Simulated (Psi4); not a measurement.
# C5H10O (propyl vinyl ether): HF/6-31G(d) (spherical functions)

Aim: the energy change on altering one bond length of C5H10O (propyl vinyl ether) at HF/6-31G* (spherical functions), from 2 runs. 

The calculation is run with Psi4 1.11.

1 further run of the same task is left out (it didn't finish). Runs told in other sessions of the task aren't counted.

## Step 1: Starting point

C5H10O: 16 atoms, total charge 0, spin state singlet. As SMILES, `C=COCCC`. The shape is that of a PBE0-D4/def2-TZVP optimisation. This is one conformer, not always the lowest.

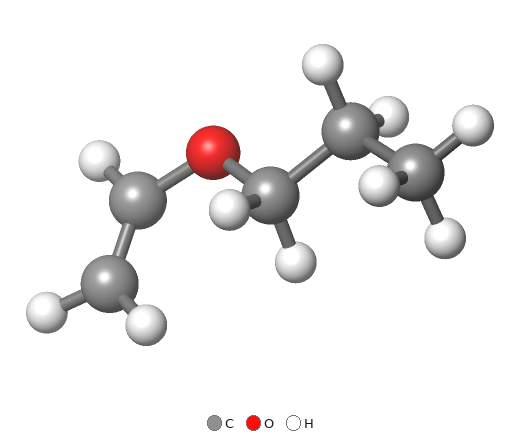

The structure, seen from a chosen angle (carbon grey, oxygen red, hydrogen white).

## Step 2: The energy at HF/6-31G(d) (spherical functions)

calc.py reads:

```python
import psi4

psi4.set_memory('2200 MB')
psi4.set_num_threads(1)
psi4.set_output_file('psi4.out', False)

molecule = psi4.geometry("""
C      2.607440     0.443220    -0.932720
C      2.233530     0.641250     0.328410
O      1.018740     0.460030     0.871920
C     -0.003670     0.001560     0.010690
C     -1.278310    -0.136300     0.806350
C     -2.428070    -0.627230    -0.055950
H      1.938260     0.094290    -1.706890
H      3.634690     0.639780    -1.205610
H      2.931980     0.992480     1.080840
H     -0.133890     0.713720    -0.815590
H      0.290130    -0.962410    -0.426710
H     -1.102350    -0.827210     1.636120
H     -1.522360     0.833060     1.250910
H     -3.344470    -0.723380     0.528850
H     -2.209670    -1.606100    -0.491640
H     -2.631980     0.063270    -0.878960
symmetry c1
no_reorient
no_com
""")

psi4.set_options({
    'basis': '6-31G*',
    'puream': True,
    'e_convergence': 1e-09,
    'd_convergence': 1e-08,
    'scf_type': 'pk',
})

energy_value, wavefunction = psi4.energy('hf', return_wfn=True)
print('E =', round(energy_value, 9))
```

The run is started by

```console
$ python calc.py
```

psi4.out:

```text
[...]
  Running in c1 symmetry.
[...]
  Nuclear repulsion =  237.624055361301572
[...]
  Multiplicity = 1
[...]
  Nalpha       = 24
  Nbeta        = 24
[...]
    Number of basis functions: 104
[...]
   @RHF iter   1:  -269.86292032282438   -8.68363e-01   4.21829e-03 ADIIS/DIIS
[...]
   @RHF iter  12:  -269.98827769351612   -2.05773e-11   8.11440e-09 DIIS
[...]
    Orbital Energies [Eh]
    ---------------------
    Doubly Occupied:
       1A    -20.582329     2A    -11.287732     3A    -11.277131
       4A    -11.220383     5A    -11.217046     6A    -11.203718
       7A     -1.410942     8A     -1.073121     9A     -1.012891
      10A     -0.935532    11A     -0.825534    12A     -0.770042
      13A     -0.681045    14A     -0.673053    15A     -0.652781
      16A     -0.593571    17A     -0.582633    18A     -0.543139
      19A     -0.515246    20A     -0.506632    21A     -0.502335
      22A     -0.477765    23A     -0.468413    24A     -0.337057
[...]
  @RHF Final Energy:  -269.98827769351612
   => Energetics <=
    Nuclear Repulsion Energy =            237.6240553613015720
    One-Electron Energy =                -836.5245245656581119
    Two-Electron Energy =                 328.9121915108404437
    Total Energy =                       -269.9882776935161246
[...]
 Multipole Moments:
 ------------------------------------------------------------------------------------
     Multipole            Electronic (a.u.)      Nuclear  (a.u.)        Total (a.u.)
 ------------------------------------------------------------------------------------
 L = 1.  Multiply by 2.5417464519 to convert [e a0] to [Debye]
 Dipole X            :        -24.4183635           24.1616225           -0.2567410
 Dipole Y            :         -9.2545084            9.1325550           -0.1219533
 Dipole Z            :        -13.2608523           13.0152241           -0.2456281
 Magnitude           :                                                    0.3756617
[...]
```

The script printed:

```text
E = -269.988277694
```

Run time: 7.8 s. Hardware: 1 thread of Intel Xeon Platinum 8259CL at 2.50GHz (Skylake/Cascade Lake), shared host; peak memory 0.44 GiB.

## Step 3: The distorted shape: energy and gradient at HF/6-31G(d) (spherical functions)

calc.in reads:

```
memory 2200 MB

molecule geom {
  0 1
  C      2.914159     0.580759    -0.674355
  C      2.540249     0.778789     0.586775
  O      1.325459     0.597569     1.130285
  C     -0.003670     0.001560     0.010690
  C     -1.278310    -0.136300     0.806350
  C     -2.428070    -0.627230    -0.055950
  H      2.244979     0.231829    -1.448525
  H      3.941409     0.777319    -0.947245
  H      3.238699     1.130019     1.339205
  H     -0.133890     0.713720    -0.815590
  H      0.290130    -0.962410    -0.426710
  H     -1.102350    -0.827210     1.636120
  H     -1.522360     0.833060     1.250910
  H     -3.344470    -0.723380     0.528850
  H     -2.209670    -1.606100    -0.491640
  H     -2.631980     0.063270    -0.878960
  symmetry c1
  no_reorient
  no_com
}

set {
  reference     rhf
  puream        true
  e_convergence 1e-09
  d_convergence 1e-08
  scf_type      pk
}

e, wfn = gradient("scf/6-31G*", return_wfn=True)
oeprop(wfn, "DIPOLE", "WIBERG_LOWDIN_INDICES", "MAYER_INDICES")
```

The run is started by

```console
$ psi4 calc.in calc.out -n 1
```

calc.out, shortened:

```text
[...]
  Running in c1 symmetry.
[...]
  Nuclear repulsion =  226.130904392927505
[...]
  Multiplicity = 1
[...]
  Nalpha       = 24
  Nbeta        = 24
[...]
    Number of basis functions: 104
[...]
   @RHF iter   1:  -269.79379196669538   -1.40797e+00   4.35670e-03 DIIS/ADIIS
[...]
   @RHF iter  13:  -269.92508803416405   -3.80851e-12   4.49207e-09 DIIS
[...]
  @RHF Final Energy:  -269.92508803416405
   => Energetics <=
    Nuclear Repulsion Energy =            226.1309043929275049
    One-Electron Energy =                -813.7785168010502730
    Two-Electron Energy =                 317.7225243739587199
    Total Energy =                       -269.9250880341640482
[...]
  -Total Gradient:
     Atom            X                  Y                   Z
    ------   -----------------  -----------------  -----------------
       1       -0.005995382146    -0.002984281886    -0.006320075798
       2        0.016508043877     0.006163717211     0.008535292681
       3        0.063176820736     0.029544846757     0.058458088513
       4       -0.039451458669    -0.013260567342    -0.014148879821
       5       -0.014396197369    -0.010389912685    -0.029057996481
       6        0.005022126285     0.003971602504     0.011644262309
       7       -0.003636134498    -0.001977216149    -0.004551043434
       8        0.005400536327     0.001450716177     0.000361720959
       9        0.002777566474     0.001700334888     0.004315796361
      10       -0.014942582439    -0.000814476506    -0.017672371242
      11       -0.011745258162    -0.013458751495    -0.014739856176
      12        0.001970525009    -0.004057249502     0.004818397881
[...]
 Multipole Moments:
 ------------------------------------------------------------------------------------
     Multipole            Electronic (a.u.)      Nuclear  (a.u.)        Total (a.u.)
 ------------------------------------------------------------------------------------
 L = 1.  Multiply by 2.5417464519 to convert [e a0] to [Debye]
 Dipole X            :        -38.4659651           37.4927654           -0.9731997
 Dipole Y            :        -15.4666121           15.1105090           -0.3561031
 Dipole Z            :        -24.7183633           24.2447232           -0.4736401
 Magnitude           :                                                    1.1394130
[...]
```

It took 14 s on 1 thread of Intel Xeon Platinum 8259CL at 2.50GHz (Skylake/Cascade Lake), shared host; peak memory 0.45 GiB.

## Step 4: Summary of results

At HF/6-31G* (spherical functions):

| quantity | value |
| --- | --- |
| first shape: total energy | -269.98828 Eh |
| first shape: dipole moment | 0.95 D |
| first shape: HOMO energy | -9.17 eV |
| first shape: LUMO energy | 5.73 eV |
| first shape: HOMO–LUMO gap | 14.90 eV |
| distorted shape: total energy | -269.92509 Eh |
| distorted shape: dipole moment | 2.90 D |
| distorted shape: HOMO energy | -8.56 eV |
| distorted shape: LUMO energy | 4.26 eV |
| distorted shape: HOMO–LUMO gap | 12.82 eV |
| distorted shape: largest force on an atom | 4.680 eV/Å |
| energy change with the O3–C4 bond stretched from 1.413 to 1.837 Å | 1.719 eV |

With the O3–C4 bond stretched from 1.413 to 1.837 Å the energy rises by 1.72 eV (40 kcal/mol). The first shape isn't relaxed at this level, so the change isn't measured from a minimum.
